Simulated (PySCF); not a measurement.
**Run report: Si4H9ClO3, geometry relaxation (part 1 of 2)**

- system: Si4H9ClO3
- method: PBE0-D3(BJ)/def2-SVP geometry optimisation, gas phase (PySCF 2.14.0)

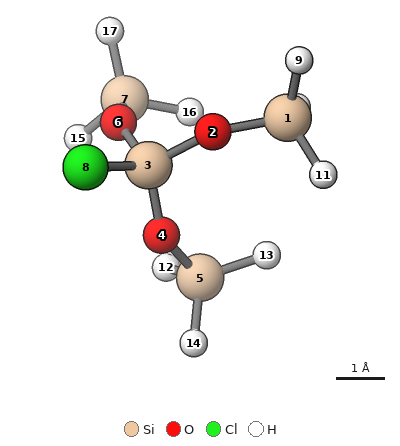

*The input geometry (ball-and-stick view, seen at a tilt; atoms are numbered from 1 in the order of the input).*

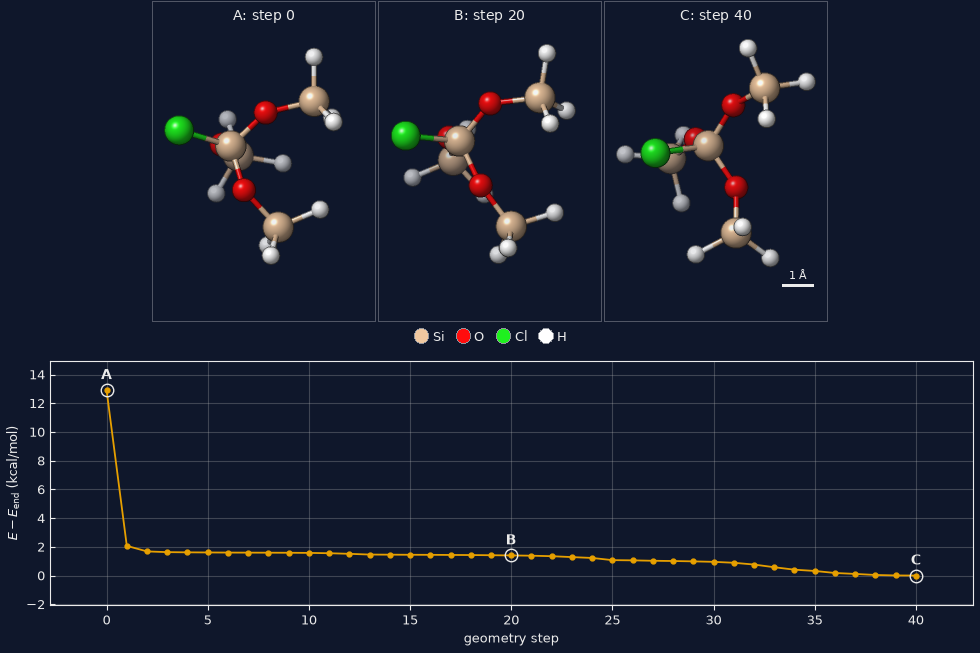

*Frames of the relaxation (ball-and-stick view, seen at a tilt) above the curves, on which the letters mark them (steps are counted from 0).*

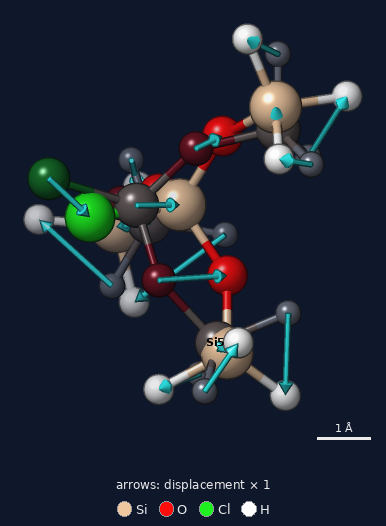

*Start (faint) and end (solid) with the displacements as teal arrows, at true length (ball-and-stick view, seen at a tilt). The two geometries are laid on each other by the best rigid fit.*

The energy falls by 12.9 kcal/mol in 40 geometry steps. The largest force component goes from 2.5 to 0.021 eV/Å. H16 moves most after the best rigid fit: 2.26 Å. By element the largest moves are H 2.26 Å, O 1.62 Å, Cl 1.20 Å, Si 1.08 Å. Among the contacts that change: Si3–O4 1.559 → 1.633 Å, Si3–Cl8 1.991 → 2.061 Å, Si1–O2 1.609 → 1.666 Å, Si1–H9 1.433 → 1.488 Å. Among the angles that change: O4–Si5–H14 102.3° → 109.8°, H9–Si1–H11 116.4° → 109.9°, O2–Si1–H9 103.0° → 108.5°. (Atoms are counted from 1 in the order of the input.)

The input that produced these results follows, with the program's output.

## The input
```
{"job": {"xc": "PBE0", "basis": "def2-SVP", "d3": "d3bj", "grid": 2, "kind": "geom", "shake": 0.01}, "charge": 0, "multiplicity": 1}
Si     0.805905    -0.734127    -2.356916
O      1.303379    -0.929388    -0.839203
Si     0.958056    -0.751425     0.716407
O     -0.476721    -1.268233     1.038066
Si    -2.083224    -0.975151     0.739204
O      1.119717     0.805258     1.118915
Si     0.508420     2.294512     1.007206
Cl     2.274308    -1.805226     1.774949
H      2.033853    -0.661341    -3.091734
H      0.027532     0.541447    -2.437539
H     -0.073842    -1.857410    -2.672555
H     -2.437356     0.256789     1.471513
H     -2.294917    -0.789885    -0.703175
H     -2.726037    -2.169253     1.287869
H     -0.174878     2.532804     2.282845
H     -0.452879     2.370493    -0.098819
H      1.679169     3.139938     0.783057
```

The first line tells a small driver script what to run in PySCF; the rest is the geometry in Å.

Command:
```bash
OMP_NUM_THREADS=1 python <driver script> task.json out
```

## The program's output
```
step   0  E = -1847.97381481  max force = 0.049130
step   1  E = -1847.99109268  max force = 0.012757
step   2  E = -1847.99170974  max force = 0.005989
step   3  E = -1847.99178893  max force = 0.001606
step   4  E = -1847.99181159  max force = 0.000459
step   5  E = -1847.99182494  max force = 0.001394
step   6  E = -1847.99183792  max force = 0.001951
step   7  E = -1847.99184473  max force = 0.001487
step   8  E = -1847.99185127  max force = 0.000454
step   9  E = -1847.99185868  max force = 0.001032
step  10  E = -1847.99187376  max force = 0.001974
step  11  E = -1847.99190939  max force = 0.002473
step  12  E = -1847.99197632  max force = 0.001891
step  13  E = -1847.99205852  max force = 0.000778
step  14  E = -1847.99207095  max force = 0.000608
step  15  E = -1847.99208218  max force = 0.000746
step  16  E = -1847.99208923  max force = 0.000997
step  17  E = -1847.99210120  max force = 0.001124
step  18  E = -1847.99211192  max force = 0.000701
step  19  E = -1847.99213155  max force = 0.000650
step  20  E = -1847.99215425  max force = 0.001014
step  21  E = -1847.99218574  max force = 0.001782
step  22  E = -1847.99223966  max force = 0.002200
step  23  E = -1847.99233993  max force = 0.001896
step  24  E = -1847.99243524  max force = 0.001397
step  25  E = -1847.99267616  max force = 0.000959
step  26  E = -1847.99270115  max force = 0.000827
step  27  E = -1847.99274807  max force = 0.000878
step  28  E = -1847.99277388  max force = 0.000674
step  29  E = -1847.99281351  max force = 0.001046
step  30  E = -1847.99286616  max force = 0.001319
step  31  E = -1847.99296898  max force = 0.001492
step  32  E = -1847.99316614  max force = 0.001359
step  33  E = -1847.99346397  max force = 0.002060
step  34  E = -1847.99373606  max force = 0.003928
step  35  E = -1847.99387670  max force = 0.003403
step  36  E = -1847.99410180  max force = 0.002764
step  37  E = -1847.99420618  max force = 0.003509
step  38  E = -1847.99432322  max force = 0.003329
step  39  E = -1847.99437466  max force = 0.001657
step  40  E = -1847.99438835  max force = 0.000400
optimisation converged
```

## Trajectory as extended XYZ (Å, eV, eV/Å), 28 of the 41 frames kept, from step=0 to step=40
```
17
Properties=species:S:1:pos:R:3:forces:R:3 step=0 energy=-50285.92883
Si    0.8059   -0.7341   -2.3569   -0.8735   0.6085  -0.4450
O     1.3034   -0.9294   -0.8392    0.6738  -0.3316   0.8199
Si    0.9581   -0.7514    0.7164    2.1165   0.8979  -0.0897
O    -0.4767   -1.2682    1.0381   -2.5264  -0.8894   0.4340
Si   -2.0832   -0.9751    0.7392    0.3936  -0.1172   0.4758
O     1.1197    0.8053    1.1189    0.5505  -1.0330   0.1300
Si    0.5084    2.2945    1.0072   -0.1195   0.6238   0.2286
Cl    2.2743   -1.8052    1.7750    0.7986  -0.6330   0.6369
H     2.0339   -0.6613   -3.0917    0.7428   0.0116  -1.0497
H     0.0275    0.5414   -2.4375   -0.0172   0.0119  -0.2122
H    -0.0738   -1.8574   -2.6726   -0.3128  -0.4332  -0.4659
H    -2.4374    0.2568    1.4715   -0.2681   0.2425   0.0815
H    -2.2949   -0.7899   -0.7032   -0.1514   0.0085  -0.4203
H    -2.7260   -2.1692    1.2879   -0.5776  -0.2549   0.0247
H    -0.1749    2.5328    2.2828   -0.2739   0.4495   0.3562
H    -0.4529    2.3705   -0.0988   -0.3577   0.1541  -0.4263
H     1.6792    3.1399    0.7831    0.2021   0.6840  -0.0786
17
Properties=species:S:1:pos:R:3:forces:R:3 step=1 energy=-50286.39898
Si    0.8417   -0.7627   -2.4183   -0.2116   0.1568   0.2623
O     1.3335   -0.9496   -0.8459    0.0539  -0.0545   0.0589
Si    0.9937   -0.7630    0.7368    0.5668   0.2913  -0.0856
O    -0.4992   -1.2878    1.0636   -0.6560  -0.1915   0.0676
Si   -2.1223   -1.0204    0.7871    0.3036  -0.0208   0.1514
O     1.1491    0.8082    1.1525    0.0224  -0.0949   0.0041
Si    0.5414    2.3491    1.0662    0.0448  -0.1475   0.0540
Cl    2.3325   -1.8487    1.8193   -0.0118  -0.0155   0.0042
H     2.0502   -0.7068   -3.2569    0.1981  -0.0302  -0.2478
H     0.0699    0.5123   -2.5451    0.0153  -0.0015  -0.0426
H    -0.0444   -1.8930   -2.7945   -0.0295  -0.1104  -0.1033
H    -2.5322    0.2210    1.5007   -0.0696   0.0438   0.0150
H    -2.3499   -0.8439   -0.6728   -0.0516  -0.0152  -0.1026
H    -2.8576   -2.1969    1.3079   -0.1143  -0.0435  -0.0078
H    -0.1609    2.6598    2.3383   -0.0227   0.0864   0.0717
H    -0.4295    2.4445   -0.0586   -0.0681   0.0290  -0.0984
H     1.6766    3.2769    0.8404    0.0304   0.1184  -0.0011
17
Properties=species:S:1:pos:R:3:forces:R:3 step=3 energy=-50286.41793
Si    0.8493   -0.7682   -2.4243   -0.0027  -0.0120  -0.0220
O     1.3408   -0.9482   -0.8476   -0.0033   0.0191   0.0139
Si    1.0017   -0.7514    0.7356    0.0800   0.0219  -0.0055
O    -0.5072   -1.2812    1.0645   -0.0826  -0.0002  -0.0069
Si   -2.1274   -1.0304    0.7851    0.0308  -0.0088   0.0001
O     1.1611    0.8159    1.1599   -0.0022  -0.0243  -0.0105
Si    0.5496    2.3587    1.0949   -0.0226   0.0181  -0.0004
Cl    2.3270   -1.8505    1.8208   -0.0159   0.0023  -0.0039
H     2.0572   -0.7465   -3.2951   -0.0136  -0.0050   0.0134
H     0.0957    0.5132   -2.5778    0.0059   0.0032   0.0088
H    -0.0388   -1.9029   -2.8112    0.0106   0.0029   0.0046
H    -2.5646    0.2283    1.4590    0.0010   0.0001  -0.0009
H    -2.3656   -0.9016   -0.6851   -0.0021  -0.0036   0.0041
H    -2.8846   -2.1911    1.3245   -0.0006   0.0036   0.0006
H    -0.1174    2.6876    2.3868    0.0097  -0.0048  -0.0018
H    -0.4518    2.4580   -0.0119    0.0085  -0.0060   0.0059
H     1.6673    3.3096    0.8426   -0.0010  -0.0064   0.0007
17
Properties=species:S:1:pos:R:3:forces:R:3 step=4 energy=-50286.41855
Si    0.8513   -0.7693   -2.4239    0.0058  -0.0156  -0.0159
O     1.3435   -0.9476   -0.8471    0.0092   0.0168   0.0092
Si    1.0043   -0.7490    0.7354   -0.0218  -0.0205   0.0082
O    -0.5091   -1.2756    1.0613    0.0236   0.0154  -0.0138
Si   -2.1271   -1.0284    0.7756   -0.0110  -0.0056  -0.0046
O     1.1639    0.8172    1.1602    0.0102  -0.0062  -0.0063
Si    0.5476    2.3585    1.1027   -0.0103   0.0115   0.0036
Cl    2.3220   -1.8528    1.8240   -0.0077   0.0014  -0.0016
H     2.0578   -0.7559   -3.2961   -0.0055   0.0017   0.0105
H     0.1043    0.5159   -2.5766   -0.0004   0.0015   0.0019
H    -0.0389   -1.9028   -2.8081   -0.0016   0.0046   0.0052
H    -2.5656    0.2403    1.4299    0.0018   0.0016  -0.0021
H    -2.3651   -0.9231   -0.6964    0.0014   0.0007   0.0029
H    -2.8878   -2.1795    1.3310    0.0027   0.0020   0.0027
H    -0.0967    2.6876    2.4057    0.0015  -0.0035  -0.0009
H    -0.4707    2.4521    0.0116    0.0013  -0.0013   0.0036
H     1.6589    3.3116    0.8314    0.0008  -0.0046  -0.0026
17
Properties=species:S:1:pos:R:3:forces:R:3 step=6 energy=-50286.41926
Si    0.8666   -0.7749   -2.4231    0.0002  -0.0041   0.0181
O     1.3531   -0.9475   -0.8437    0.0223   0.0058  -0.0155
Si    1.0033   -0.7451    0.7351   -0.1003  -0.0419   0.0226
O    -0.5191   -1.2575    1.0481    0.0833   0.0222  -0.0189
Si   -2.1339   -1.0203    0.7444   -0.0344   0.0014   0.0034
O     1.1712    0.8191    1.1604    0.0177   0.0270  -0.0018
Si    0.5437    2.3573    1.1287    0.0114  -0.0182   0.0066
Cl    2.2971   -1.8622    1.8368    0.0109  -0.0064   0.0079
H     2.0753   -0.7754   -3.2901    0.0103   0.0030  -0.0066
H     0.1308    0.5162   -2.5813   -0.0037  -0.0018  -0.0071
H    -0.0305   -1.9038   -2.8021   -0.0092   0.0000  -0.0023
H    -2.5722    0.2773    1.3397   -0.0004  -0.0001  -0.0012
H    -2.3676   -0.9807   -0.7312    0.0032   0.0021  -0.0030
H    -2.8998   -2.1428    1.3490    0.0005  -0.0012   0.0007
H    -0.0202    2.6910    2.4667   -0.0059   0.0036   0.0019
H    -0.5378    2.4362    0.1000   -0.0067   0.0049  -0.0020
H     1.6325    3.3121    0.7833    0.0009   0.0035  -0.0027
17
Properties=species:S:1:pos:R:3:forces:R:3 step=7 energy=-50286.41945
Si    0.8793   -0.7801   -2.4230   -0.0044   0.0012   0.0246
O     1.3593   -0.9478   -0.8410    0.0182   0.0024  -0.0194
Si    0.9989   -0.7433    0.7351   -0.0765  -0.0312   0.0202
O    -0.5278   -1.2464    1.0382    0.0555   0.0228  -0.0180
Si   -2.1422   -1.0149    0.7270   -0.0226   0.0004   0.0083
O     1.1750    0.8202    1.1603    0.0112   0.0262  -0.0031
Si    0.5441    2.3574    1.1438    0.0133  -0.0220   0.0050
Cl    2.2780   -1.8682    1.8458    0.0125  -0.0072   0.0092
H     2.0917   -0.7847   -3.2845    0.0106   0.0005  -0.0096
H     0.1457    0.5115   -2.5888   -0.0018  -0.0021  -0.0062
H    -0.0195   -1.9080   -2.8010   -0.0058  -0.0024  -0.0045
H    -2.5813    0.2941    1.2964   -0.0013  -0.0015   0.0004
H    -2.3729   -1.0038   -0.7493    0.0023   0.0013  -0.0039
H    -2.9083   -2.1253    1.3532   -0.0016  -0.0020  -0.0018
H     0.0278    2.6962    2.4995   -0.0047   0.0046   0.0022
H    -0.5737    2.4306    0.1543   -0.0053   0.0043  -0.0028
H     1.6184    3.3117    0.7545    0.0006   0.0047  -0.0005
17
Properties=species:S:1:pos:R:3:forces:R:3 step=9 energy=-50286.41983
Si    0.9107   -0.7994   -2.4228   -0.0091  -0.0003   0.0010
O     1.3736   -0.9496   -0.8344   -0.0003   0.0045   0.0019
Si    0.9832   -0.7385    0.7345    0.0466   0.0014   0.0019
O    -0.5520   -1.2195    1.0104   -0.0531   0.0226  -0.0075
Si   -2.1690   -1.0000    0.6969    0.0224  -0.0113   0.0093
O     1.1808    0.8235    1.1597   -0.0107  -0.0079  -0.0112
Si    0.5534    2.3617    1.1707   -0.0018   0.0007   0.0029
Cl    2.2288   -1.8796    1.8694   -0.0027   0.0008   0.0000
H     2.1336   -0.8040   -3.2709   -0.0028  -0.0041   0.0002
H     0.1699    0.4850   -2.6128    0.0039   0.0005   0.0032
H     0.0200   -1.9344   -2.8012    0.0062  -0.0022  -0.0010
H    -2.6172    0.3088    1.2580   -0.0007  -0.0012   0.0031
H    -2.3956   -1.0006   -0.7800   -0.0015   0.0007  -0.0006
H    -2.9265   -2.1124    1.3304   -0.0033  -0.0009  -0.0055
H     0.1190    2.7121    2.5523    0.0025  -0.0003  -0.0009
H    -0.6231    2.4340    0.2507    0.0036  -0.0026  -0.0008
H     1.6032    3.3120    0.7098    0.0005  -0.0006   0.0039
17
Properties=species:S:1:pos:R:3:forces:R:3 step=10 energy=-50286.42024
Si    0.9360   -0.8216   -2.4222   -0.0087  -0.0061  -0.0219
O     1.3868   -0.9519   -0.8289   -0.0056   0.0091   0.0216
Si    0.9710   -0.7329    0.7329    0.1015   0.0091  -0.0076
O    -0.5729   -1.1935    0.9827   -0.0950   0.0200   0.0023
Si   -2.1921   -0.9834    0.6736    0.0386  -0.0164   0.0041
O     1.1847    0.8273    1.1585   -0.0165  -0.0273  -0.0169
Si    0.5630    2.3670    1.1910   -0.0138   0.0197   0.0038
Cl    2.1850   -1.8874    1.8902   -0.0130   0.0077  -0.0088
H     2.1661   -0.8245   -3.2607   -0.0109  -0.0041   0.0089
H     0.1854    0.4538   -2.6334    0.0053   0.0020   0.0076
H     0.0578   -1.9678   -2.7978    0.0094   0.0007   0.0035
H    -2.6515    0.3124    1.2549   -0.0002  -0.0007   0.0032
H    -2.4175   -0.9649   -0.8033   -0.0034   0.0016   0.0025
H    -2.9397   -2.1120    1.2902   -0.0022   0.0001  -0.0054
H     0.1856    2.7231    2.5880    0.0053  -0.0045  -0.0028
H    -0.6503    2.4415    0.3197    0.0083  -0.0058   0.0012
H     1.5951    3.3142    0.6854    0.0009  -0.0051   0.0047
17
Properties=species:S:1:pos:R:3:forces:R:3 step=12 energy=-50286.42303
Si    1.0179   -0.9217   -2.4195   -0.0059  -0.0215  -0.0470
O     1.4367   -0.9584   -0.8129    0.0053   0.0279   0.0424
Si    0.9351   -0.7025    0.7179    0.0972  -0.0084  -0.0074
O    -0.6406   -1.0830    0.8689   -0.0767   0.0095   0.0152
Si   -2.2655   -0.9104    0.5820    0.0244  -0.0153  -0.0104
O     1.1986    0.8480    1.1477   -0.0028  -0.0303  -0.0328
Si    0.5955    2.3896    1.2732   -0.0256   0.0343   0.0148
Cl    2.0231   -1.9026    1.9544   -0.0143   0.0070  -0.0102
H     2.2670   -0.9278   -3.2299   -0.0144   0.0008   0.0142
H     0.2329    0.3159   -2.7119    0.0014   0.0032   0.0059
H     0.1875   -2.1147   -2.7574    0.0012   0.0069   0.0081
H    -2.7721    0.3099    1.2746    0.0003   0.0010   0.0019
H    -2.4961   -0.7772   -0.8880   -0.0040   0.0041   0.0065
H    -2.9712   -2.1155    1.0968    0.0020   0.0005   0.0000
H     0.4320    2.7455    2.7110    0.0028  -0.0077  -0.0034
H    -0.7330    2.4691    0.5911    0.0082  -0.0049   0.0011
H     1.5448    3.3351    0.6225    0.0008  -0.0069   0.0011
17
Properties=species:S:1:pos:R:3:forces:R:3 step=13 energy=-50286.42527
Si    1.0880   -1.0380   -2.4116   -0.0110  -0.0221  -0.0343
O     1.4854   -0.9574   -0.8003    0.0305   0.0400   0.0356
Si    0.9036   -0.6593    0.6930    0.0206  -0.0210   0.0039
O    -0.6961   -0.9544    0.7402   -0.0027  -0.0050   0.0172
Si   -2.3255   -0.8306    0.4744   -0.0179  -0.0112  -0.0112
O     1.2124    0.8796    1.1292    0.0238  -0.0121  -0.0394
Si    0.6273    2.4144    1.3703   -0.0239   0.0174   0.0191
Cl    1.8524   -1.9000    2.0038   -0.0203  -0.0066   0.0055
H     2.3488   -1.0623   -3.2014   -0.0040   0.0037   0.0038
H     0.2736    0.1550   -2.7940   -0.0010   0.0012  -0.0021
H     0.2974   -2.2747   -2.6800   -0.0065   0.0069   0.0024
H    -2.8835    0.2892    1.2860    0.0021   0.0050  -0.0005
H    -2.5711   -0.5657   -0.9748    0.0005   0.0057   0.0045
H    -2.9779   -2.1107    0.8658    0.0047  -0.0004   0.0020
H     0.7066    2.7538    2.8188    0.0001  -0.0041  -0.0013
H    -0.7966    2.4855    0.9204    0.0036   0.0037  -0.0016
H     1.4477    3.3747    0.5809    0.0015  -0.0010  -0.0038
17
Properties=species:S:1:pos:R:3:forces:R:3 step=15 energy=-50286.42591
Si    1.0830   -1.0356   -2.4083   -0.0147  -0.0017   0.0178
O     1.4957   -0.9558   -0.7988    0.0269   0.0079  -0.0179
Si    0.9103   -0.6609    0.6934   -0.0384  -0.0086   0.0106
O    -0.6906   -0.9546    0.7387   -0.0026   0.0085  -0.0060
Si   -2.3203   -0.8301    0.4715    0.0114   0.0037   0.0045
O     1.2203    0.8792    1.1243    0.0097   0.0138  -0.0130
Si    0.6268    2.4119    1.3675    0.0036  -0.0139   0.0067
Cl    1.8403   -1.9068    2.0120    0.0063   0.0010  -0.0015
H     2.3368   -1.0720   -3.2077    0.0019  -0.0047  -0.0011
H     0.2774    0.1651   -2.7855    0.0027   0.0004   0.0004
H     0.2742   -2.2624   -2.6664   -0.0001  -0.0017  -0.0010
H    -2.8775    0.2879    1.2867   -0.0014  -0.0030   0.0005
H    -2.5654   -0.5567   -0.9759   -0.0007  -0.0018  -0.0021
H    -2.9707   -2.1123    0.8585   -0.0025   0.0000  -0.0017
H     0.7077    2.7493    2.8161   -0.0013   0.0017   0.0009
H    -0.7975    2.4784    0.9191   -0.0013  -0.0017  -0.0004
H     1.4419    3.3748    0.5755    0.0004   0.0001   0.0032
17
Properties=species:S:1:pos:R:3:forces:R:3 step=16 energy=-50286.42610
Si    1.0770   -1.0381   -2.4057   -0.0124   0.0021   0.0268
O     1.5038   -0.9545   -0.7995    0.0219   0.0003  -0.0286
Si    0.9157   -0.6593    0.6917   -0.0513  -0.0093   0.0162
O    -0.6858   -0.9518    0.7347    0.0022   0.0166  -0.0139
Si   -2.3153   -0.8268    0.4661    0.0124   0.0059   0.0059
O     1.2271    0.8811    1.1207    0.0042   0.0172  -0.0061
Si    0.6269    2.4104    1.3703    0.0079  -0.0185   0.0040
Cl    1.8372   -1.9073    2.0140    0.0156   0.0028  -0.0023
H     2.3242   -1.0891   -3.2142    0.0021  -0.0070  -0.0028
H     0.2792    0.1681   -2.7820    0.0033   0.0007   0.0008
H     0.2541   -2.2581   -2.6513    0.0016  -0.0038  -0.0024
H    -2.8739    0.2876    1.2853   -0.0013  -0.0046   0.0016
H    -2.5592   -0.5463   -0.9802    0.0000  -0.0037  -0.0030
H    -2.9650   -2.1111    0.8469   -0.0040   0.0003  -0.0026
H     0.7103    2.7436    2.8198   -0.0013   0.0030   0.0013
H    -0.7988    2.4717    0.9258   -0.0019  -0.0025   0.0002
H     1.4352    3.3790    0.5784    0.0010   0.0005   0.0049
```

Time and hardware: the PBE0-D3(BJ)/def2-SVP geometry optimisation behind this (17 atoms in its input) needed 25 min of wall time on one thread of Intel Xeon Platinum 8259CL, with a peak memory of 0.93 GiB. The host was shared with other jobs, which can slow a run.
